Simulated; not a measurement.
**C5H7N: comparison of dispersion corrections from a Python script**

Aim: a comparison of dispersion corrections, for C5H7N, run from a script. SMILES: Cn1cccc1.

All numbers are computed with the Python package of the program. The levels of theory stand in the script.

**1. The system**

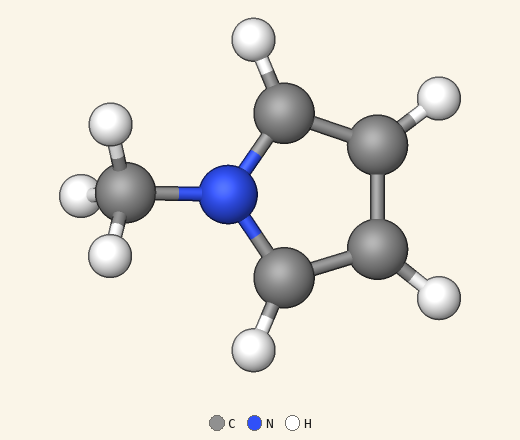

The structure that the script starts from, seen from a chosen angle (carbon grey, nitrogen blue, hydrogen white).

The script holds or builds the structure itself.

**2. Script**

Input file run_disp.py:

```python
"""Size of D3 and D4 in C5H7N."""

import warnings

import dft as az

GEOMETRY = """
C     1.85940    0.01610    0.25140
N     0.42800    0.00400    0.05800
C    -0.35350   -1.11970    0.01940
C    -1.65740   -0.72070   -0.18020
C    -1.65830    0.69210   -0.26550
C    -0.35490    1.11380   -0.11550
H     2.14610    0.94770    0.74600
H     2.33470   -0.05730   -0.72970
H     2.14260   -0.83370    0.87790
H     0.07340   -2.10730    0.13500
H    -2.51450   -1.37690   -0.25670
H    -2.51620    1.33330   -0.42040
H     0.07070    2.10880   -0.11960
"""


def main() -> None:
    warnings.simplefilter("ignore", az.DeckWarning)

    geometry = az.Crystal.molecule()
    for line in GEOMETRY.strip().splitlines():
        symbol, *xyz = line.split()
        geometry = geometry.atom(symbol, [float(v) for v in xyz])

    setup = geometry.calculation().basis(gaussian="def2-SVP")
    for name in ["blyp", "revpbe"]:
        for correction in ("d3bj", "d4"):
            report = setup.functional(name, dispersion=correction).run(threads=1).report
            print(f"{name:8s} {correction:5s} total {report['free_energy_ev']:.5f} eV, of which dispersion {1000 * report['dispersion']['energy']['ev']:.2f} meV")


if __name__ == "__main__":
    main()
```

**3. Running it**

The run is started by

```sh
$ python run_disp.py
```

The log of the run:

```text
blyp     d3bj  total -6781.08081 eV, of which dispersion -608.68 meV
blyp     d4    total -6781.13025 eV, of which dispersion -658.12 meV
revpbe   d3bj  total -6782.69246 eV, of which dispersion -753.47 meV
revpbe   d4    total -6782.95721 eV, of which dispersion -1018.21 meV
```

It took 17 s on 1 thread of Arm Neoverse V1, shared host; peak memory 0.21 GiB.

**4. What each run gave**

One row for each of the 4 runs:

```tsv
run	functional	dispersion	energy (eV)	SCF cycles	CPU time (s)
1	blyp	d3bj	-6781.0808	18	4.2
2	blyp	d4	-6781.1303	18	4.2
3	revpbe	d3bj	-6782.6925	18	3.9
4	revpbe	d4	-6782.9572	18	4.1
```

Totals under unlike functionals or potentials can't be compared directly.

**5. Results**

```
         quantity                    value
dispersion energy  -1018.21 to -608.68 meV
    runs compared                        4
```

What this shows: The dispersion term depends on the functional it is damped for, so it isn't a property of the molecule alone. All 4 runs converged. The geometry is a force-field or estimated start, not a minimum of this method, and the basis set is short of its limit. D4 holds the three-body term, and d3bj doesn't.
